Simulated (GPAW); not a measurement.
# CH4AlN (SMILES [CH2]1[NH][AlH]1): revPBE/plane waves (scalar-relativistic datasets, plane-wave cutoff 450 eV)

We compute a geometry optimisation of CH4AlN. Input form: an ASE script.

Program for the calculation: GPAW 26.7.0.

5 further runs of the same task are left out: 5 set aside as unsound or not needed.

## Step 1: The molecule

CH4AlN: 7 atoms, total charge 0, spin state singlet. SMILES: `[CH2]1[NH][AlH]1`. All atoms were displaced at random from a relaxed shape. The run starts from this shape.

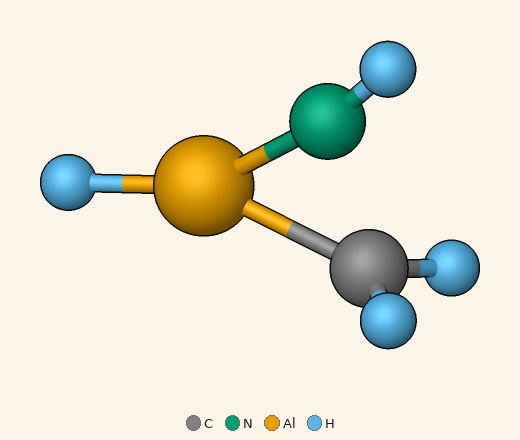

Viewed from a chosen angle; carbon grey, nitrogen teal, aluminium amber, hydrogen blue.

## Step 2: A structure relaxation at revPBE/plane waves (scalar-relativistic datasets, plane-wave cutoff 450 eV)

The input, calc.py:

```python
from ase import Atoms
from ase.io import write
from ase.optimize.sciopt import SciPyFminCG
from gpaw import GPAW, PW

# Geometry
mol = Atoms('CNAlHHHH',
    positions=[[ -0.506512,   0.052530,  -0.729825],
               [ -0.142217,   0.568898,   0.815951],
               [  1.137836,  -0.524779,   0.287493],
               [ -1.419453,  -0.645488,  -0.736954],
               [ -0.625171,   0.782824,  -1.335476],
               [ -0.776161,   1.147452,   1.289559],
               [  2.515653,  -1.213398,   0.455570]])
mol.center(vacuum=4.5)

# Calculator
dft = GPAW(mode=PW(450), xc='revPBE', maxiter=150, symmetry='off', txt='-')
mol.calc = dft

opt = SciPyFminCG(mol, trajectory='ch4aln.traj')
converged = opt.run(fmax=0.05, steps=100)
print('Converged:', converged)
print(f'Final energy            {mol.get_potential_energy():.5f} eV')
print(f'r(N1-C0) = {mol.get_distance(1, 0):.4f} Ang')
print(f'r(H4-C0)                {mol.get_distance(4, 0):.4f} Ang')
write('relaxed.xyz', mol)
```

Run with:

```console
python3 calc.py
```

The program printed:

```text
[...]
  mode=PW(ecut=450.00000000000006),
[...]
Number of symmetries: 1
[...]
  Number of IBZ points: 1
[...]
Cutoff: 450.00000000000006 eV
Spin-components: 1 (collinear spins)
Bands:           14
[...]
  Valence electrons: 16.0
[...]
  Grid points: [64 56 60]
  Charge: 0.0  # |e|
[...]
    cutoffs:
[...]
occupation numbers:
  # Zero width
[...]
xc functional:
  name: revPBE with 2 nearest neighbor stencil
[...]
|iter     |     time |      energy | eigst |  dens |
[...]
|iter:   1| 00:00:02 |  -35.194220 | +0.48 |       |
[...]
Converged in 11 steps
[...]
dipole moment: (0.142338, -0.097244, 0.089315)  # |e|*Ang
Fermi level: -3.189
[...]
Converged in 10 steps
[...]
Converged in 6 steps
[...]
Converged in 6 steps
[...]
Converged in 5 steps
[...]
|iter:   6| 00:03:22 |  -30.976783c| -7.47c| -4.29c|
Converged in 6 steps
[...]
Energy contributions relative to reference atoms: (reference = -9168.478072)
Energy contributions:
  Kinetic:          25.603349
  Coulomb:         -26.075034
  Zero:             -0.063369
  External:          0.000000
  Xc:              -30.441729
  Entropy:           0.000000
  Spinorbit:         0.000000
  ----------------------------
  Free energy:     -30.976783
  Extrapolated:    -30.976783
dipole moment: (0.116013, -0.104026, 0.019359)  # |e|*Ang
Fermi level: -3.099
Eigenvalues  # (at kpt = [0.000, 0.000, 0.000])
| band index |      eig [eV] | occ [0-2] |
|------------|---------------|-----------|
|          0 |       -20.493 |     2.000 |
|          1 |       -14.745 |     2.000 |
|          2 |       -11.572 |     2.000 |
|          3 |        -9.528 |     2.000 |
|          4 |        -9.021 |     2.000 |
|          5 |        -7.362 |     2.000 |
|          6 |        -5.457 |     2.000 |
|          7 |        -4.888 |     2.000 |
|          8 |        -1.310 |     0.000 |
|          9 |        -1.101 |     0.000 |
|         10 |        -0.462 |     0.000 |
|         11 |        -0.167 |     0.000 |
[...]
Gap: 3.578 eV
Transition (v -> c):
[...]
Forces  # eV/Ang
|       x |        y |        z |
|---------|----------|----------|
| 0.00343 |  0.04757 | -0.00382 |  # C    0
| 0.02821 |  0.02826 |  0.00503 |  # N    1
| 0.00187 |  0.00928 |  0.00608 |  # Al   2
| 0.00319 | -0.00655 | -0.00376 |  # H    3
| 0.00405 | -0.03023 |  0.02592 |  # H    4
| 0.03505 |  0.00047 | -0.02154 |  # H    5
| 0.01578 | -0.00963 | -0.00662 |  # H    6
Force computation time: 0.566  # s
SciPyFminCG:   16 hh:mm:ss      -30.976783        0.047842
Converged: True
Final energy            -30.97678 eV
r(N1-C0) = 1.5398 Ang
r(H4-C0)                1.1029 Ang
```

Wall time 3.4 min (1 thread of Intel Xeon 6975P-C (Granite Rapids), shared host); peak memory 0.54 GiB.

Steps, from the record of the run:

```csv
step,energy from the first frame kept (eV),largest force (eV/Å)
0,0.0000,8.5729
1,-0.5924,1.0233
2,-0.6239,1.1099
3,-0.6654,0.4408
4,-0.6735,0.3175
5,-0.6787,0.3137
6,-0.6824,0.1701
7,-0.6846,0.2208
8,-0.6874,0.2385
9,-0.6895,0.1568
10,-0.6917,0.2371
11,-0.6935,0.1512
12,-0.6946,0.1552
13,-0.6951,0.0727
14,-0.6955,0.1048
15,-0.6958,0.1071
16,-0.6962,0.0478
```

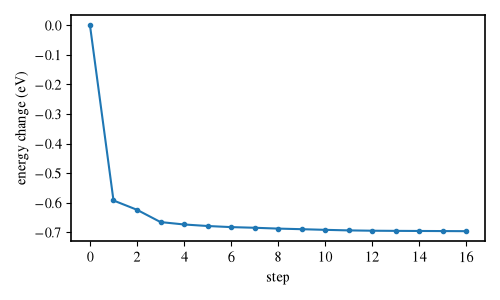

Energy along the run.

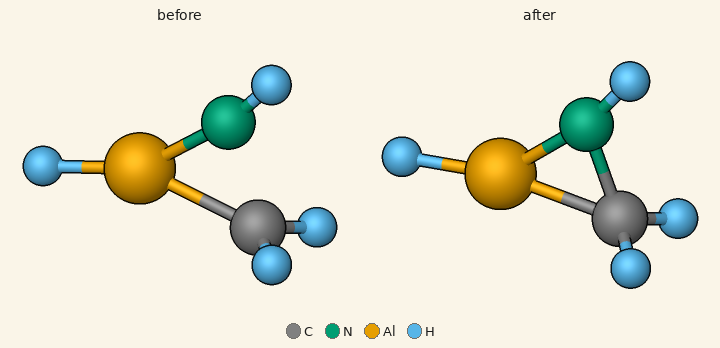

Before and after, at one scale.

After the run. Bond lengths: C1–N2 1.540 Å, C1–Al3 1.946 Å, N2–Al3 1.750 Å, C1–H4 1.102 Å, C1–H5 1.103 Å, N2–H6 1.023 Å, Al3–H7 1.586 Å. Some angles: C1–N2–Al3 72.2°, N2–C1–Al3 58.9°, C1–Al3–N2 48.9°, C1–N2–H6 120.0°, Al3–N2–H6 166.2°, N2–C1–H4 115.5°, N2–C1–H5 115.2°, Al3–C1–H4 122.1°, Al3–C1–H5 123.3°, C1–Al3–H7 168.0°.

## Step 3: Results

Level: revPBE/plane waves (scalar-relativistic datasets, plane-wave cutoff 450 eV).

| quantity | value |
| --- | --- |
| energy as printed (from the program's reference atoms) | -30.9768 eV |
| dipole moment | 0.75 D |
| HOMO energy (from the vacuum level) | -5.13 eV |
| LUMO energy (from the vacuum level) | -1.55 eV |
| HOMO–LUMO gap | 3.58 eV |

**Reading.** At the final geometry: Bond lengths: C1–N2 1.540 Å, C1–Al3 1.946 Å, N2–Al3 1.750 Å, C1–H4 1.102 Å, C1–H5 1.103 Å, N2–H6 1.023 Å, Al3–H7 1.586 Å. Some angles: C1–N2–Al3 72.2°, N2–C1–Al3 58.9°, C1–Al3–N2 48.9°, C1–N2–H6 120.0°, Al3–N2–H6 166.2°, N2–C1–H4 115.5°, N2–C1–H5 115.2°, Al3–C1–H4 122.1°, Al3–C1–H5 123.3°, C1–Al3–H7 168.0°. The optimisation took 16 steps and changed the energy by -0.696 eV.
